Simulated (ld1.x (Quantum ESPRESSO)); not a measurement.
**An ultrasoft potential for Zr, from input to tests**

Aim: build the potential from the settings below, then test how well it stands in for the atom: other configurations, scattering, ghost states and the plane-wave cutoff that it needs.

The numbers are computed with ld1.x (Quantum ESPRESSO) 7.5 (LDA (PW92), scalar-relativistic, spin-unpolarised reference atom).

### 1 Starting point

The settings as typed:

* element: zirconium (Zr, Z = 40)
* type: ultrasoft
* frozen core: [Ar] 3d10
* valence charge: 12
* reference configuration: 4s2 4p6 4d2 5s2 5p0
* partial waves: 4s (bound): rcut 2.10, rcutus 2.25 bohr; 5s (bound): rcut 2.10, rcutus 2.25 bohr; 4p (bound): rcut 2.10, rcutus 2.90 bohr; 5p (bound, empty): rcut 2.10, rcutus 2.90 bohr; 4d (bound): rcut 2.25, rcutus 3.05 bohr; 4d channel at 1.85 Ry: rcut 2.25, rcutus 3.05 bohr
* local potential: all-electron potential smoothed inside 2.50 bohr (lloc = -1)
* core correction: a·sin(br)/r model core inside 1.85 bohr
* augmentation charge: PSQ, inside the norm-conserving radii

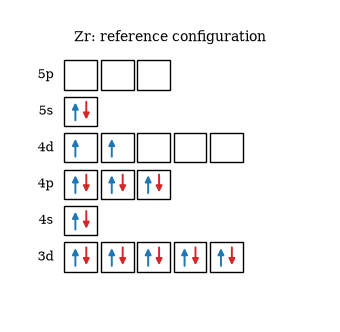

The outer shells as boxes. The arrows follow Hund's rule for the drawing; the calculation itself is spin-unpolarised.

### 2 Generation

The input, Zr.in:

```
 &input
   title='Zr', zed=40., rel=1, dft='PW', iswitch=3,
   config='[Kr] 4d2 5s2 5p0',
   nld=3, rlderiv=3.30, eminld=-6.0, emaxld=5.0, deld=0.02
 /
 &inputp
   pseudotype=3, tm=.true., lloc=-1, rcloc=2.50,
   nlcc=.true., rcore=1.85,
   which_augfun='PSQ', rmatch_augfun_nc=.true.,
   file_pseudopw='Zr.UPF', file_wfcaegen='ae.wfc', file_wfcncgen='nc.wfc', file_beta='beta', file_chi='chi', file_wfcusgen='us.wfc'
 /
6
4S  1  0   2.00   0.00  2.10  2.25  0.0
5S  2  0   2.00   0.00  2.10  2.25  0.0
4P  2  1   6.00   0.00  2.10  2.90  0.0
5P  3  1   0.00   0.00  2.10  2.90  0.0
4D  3  2   2.00   0.00  2.25  3.05  0.0
4D  3  2   0.00   1.85  2.25  3.05  0.0
 &test
   configts(1)='4s2 4p6 4d2 5s2 5p0'
 /
```

On the command line:

```bash
$ ld1.x < Zr.in > Zr.out
```

The output, Zr.out (without the banner and most projector matrices):

```text
     Program LD1 v.7.5
     --------------------------- All-electron run ----------------------------

     Zr
     scalar relativistic calculation

     atomic number is 40.00
     dft =PW   lsd =0 sic =0 latt =0  beta=0.20 tr2=1.0E-14
     Exchange-correlation= PW
                           (   1   4   0   0   0   0   0)
     mesh =1225 r(mesh) = 100.59681 a.u. xmin = -7.00 dx = 0.01250
     1 Ry =  13.60569312 eV, c = 137.03599908

     n l     nl                  e(Ry)          e(Ha)          e(eV)
     1 0     1S 1( 2.00)     -1308.2102      -654.1051    -17799.1068
     2 0     2S 1( 2.00)      -181.3056       -90.6528     -2466.7888
     2 1     2P 1( 6.00)      -161.8104       -80.9052     -2201.5425
     3 0     3S 1( 2.00)       -29.6663       -14.8332      -403.6310
     3 1     3P 1( 6.00)       -23.3162       -11.6581      -317.2332
     4 0     4S 1( 2.00)        -4.0070        -2.0035       -54.5181
     4 1     4P 1( 6.00)        -2.3891        -1.1945       -32.5053
     3 2     3D 1(10.00)       -12.8578        -6.4289      -174.9399
     4 2     4D 1( 2.00)        -0.2745        -0.1373        -3.7348
     5 0     5S 1( 2.00)        -0.3373        -0.1686        -4.5890
     5 1     5P 1( 0.00)        -0.1137        -0.0568        -1.5468

     final scf error:  5.0E-15 reached in  39 iterations

     Etot =   -7189.194867 Ry,   -3594.597433 Ha,  -97813.979155 eV

     Ekin =    7389.820771 Ry,    3694.910386 Ha,  100543.633645 eV
     Encl =  -17318.651260 Ry,   -8659.325630 Ha, -235632.254344 eV
     Eh   =    2959.453707 Ry,    1479.726853 Ha,   40265.418949 eV
     Exc  =    -219.818085 Ry,    -109.909042 Ha,   -2990.777405 eV

     normalization and overlap integrals

     s(1S/1S) =  1.000000  <r> =   0.0371  <r2> =    0.0019  r(max) =   0.0241
     s(2S/2S) =  1.000000  <r> =   0.1628  <r2> =    0.0312  r(max) =   0.1368
     s(2P/2P) =  1.000000  <r> =   0.1418  <r2> =    0.0246  r(max) =   0.1093
     s(3S/3S) =  1.000000  <r> =   0.4594  <r2> =    0.2420  r(max) =   0.4111
     s(3P/3P) =  1.000000  <r> =   0.4628  <r2> =    0.2497  r(max) =   0.4010
     s(4S/4S) =  1.000000  <r> =   1.2117  <r2> =    1.6672  r(max) =   1.0764
     s(4P/4P) =  1.000000  <r> =   1.3688  <r2> =    2.1547  r(max) =   1.1748
     s(3D/3D) =  1.000000  <r> =   0.4528  <r2> =    0.2482  r(max) =   0.3451
     s(4D/4D) =  1.000000  <r> =   2.2959  <r2> =    6.6010  r(max) =   1.6058
     s(5S/5S) =  1.000000  <r> =   3.6949  <r2> =   15.5984  r(max) =   3.1147
     s(5P/5P) =  1.000000  <r> =   5.0707  <r2> =   29.8276  r(max) =   4.1521

     ------------------------ End of All-electron run ------------------------

     --------------------- Generating US pseudopotential ---------------------

      Generating local potential from pseudized AE potential:
      Matching radius rcloc =   2.5000

      Local pseudo, rcloc= 2.487 Estimated cut-off energy=     3.99 Ry

      Computing core charge for nlcc:

       r > 1.87 : true rho core
       r < 1.87 : rho core = a sin(br)/r    a=   0.01  b=   1.57

      Integrated core pseudo-charge :   0.01
      Wfc-us  4S rcutus= 2.250  Estimated cut-off energy=    11.19 Ry
      Wfc-us  5S rcutus= 2.250  Estimated cut-off energy=    22.97 Ry
      Wfc-us  4P rcutus= 2.890  Estimated cut-off energy=    10.67 Ry
      Wfc-us  5P rcutus= 2.890  Estimated cut-off energy=     8.24 Ry
      Wfc-us  4D rcutus= 3.038  Estimated cut-off energy=    12.62 Ry
      Wfc-us  4D rcutus= 3.038  Estimated cut-off energy=    11.88 Ry

     Q pseudized with Bessel functions
     Expected ecutrho=      79.8108 due to l1=  2   l2=  2

     ------------------- End of pseudopotential generation -------------------

     [... the all-electron block is printed once more ...]


     Computing logarithmic derivative in   3.29495
     Computing logarithmic derivative in   3.29495
     Computing the partial wave expansion
     R is outside the sphere for l=    0 j= 0.00
     R is outside the sphere for l=    0 j= 0.00
     R is outside the sphere for l=    1 j= 0.00
     R is outside the sphere for l=    1 j= 0.00
     R is outside the sphere for l=    2 j= 0.00
     R is outside the sphere for l=    2 j= 0.00

     ---------------------- Testing the pseudopotential ----------------------

     Zr
     scalar relativistic calculation

     atomic number is 40.00   valence charge is 12.00
     dft =PW   lsd =0 sic =0 latt =0  beta=0.20 tr2=1.0E-14
     mesh =1225 r(mesh) = 100.59681 xmin = -7.00 dx = 0.01250

     n l     nl             e AE (Ry)        e PS (Ry)    De AE-PS (Ry)
     1 0     4S   1( 2.00)       -4.00700       -4.00693       -0.00007
     2 1     4P   1( 6.00)       -2.38909       -2.38903       -0.00006
     3 2     4D   1( 2.00)       -0.27451       -0.27447       -0.00003
     2 0     5S   1( 2.00)       -0.33729       -0.33727       -0.00001
     3 1     5P   1( 0.00)       -0.11369       -0.11369       -0.00000

     eps = 1.8E-16  iter =  6

     Etot =   -7189.194867 Ry,   -3594.597433 Ha,  -97813.979155 eV
     Etotps =   -95.992916 Ry,     -47.996458 Ha,   -1306.050156 eV

     Ekin =      14.527333 Ry,       7.263666 Ha,     197.654434 eV
     Encl =    -177.333636 Ry,     -88.666818 Ha,   -2412.747030 eV
     Ehrt =      75.892847 Ry,      37.946424 Ha,    1032.574788 eV
     Ecxc =     -11.258212 Ry,      -5.629106 Ha,    -153.175784 eV
     (Ecc =      -0.001935 Ry,      -0.000968 Ha,      -0.026332 eV)
     Epseu=       2.178752 Ry,       1.089376 Ha,      29.643435 eV

     ---------------------- End of pseudopotential test ----------------------
```

Run time: 2.9 s. Hardware: 1 thread of Neoverse-V1, shared host. This counts the later configuration tests of the new file too.

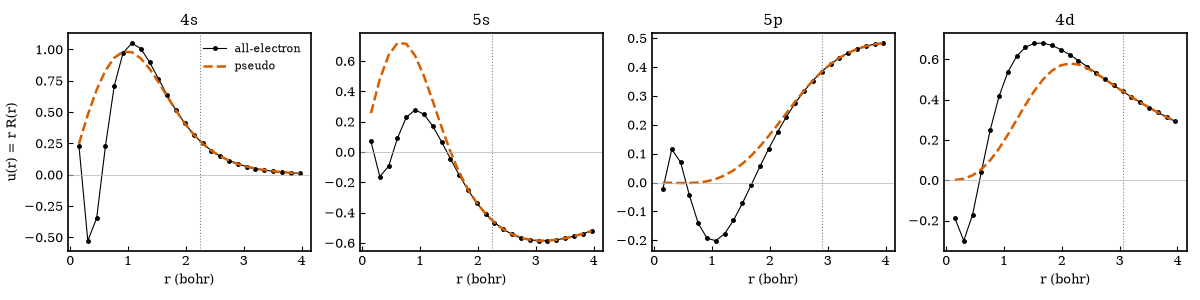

Bound waves of the atom and their pseudo partners (4s, 5s, 5p, 4d), with the matching radii dotted. The curves join 26 sampled radii, too few to resolve the innermost nodes.

(Continued in part 2 of 2.)
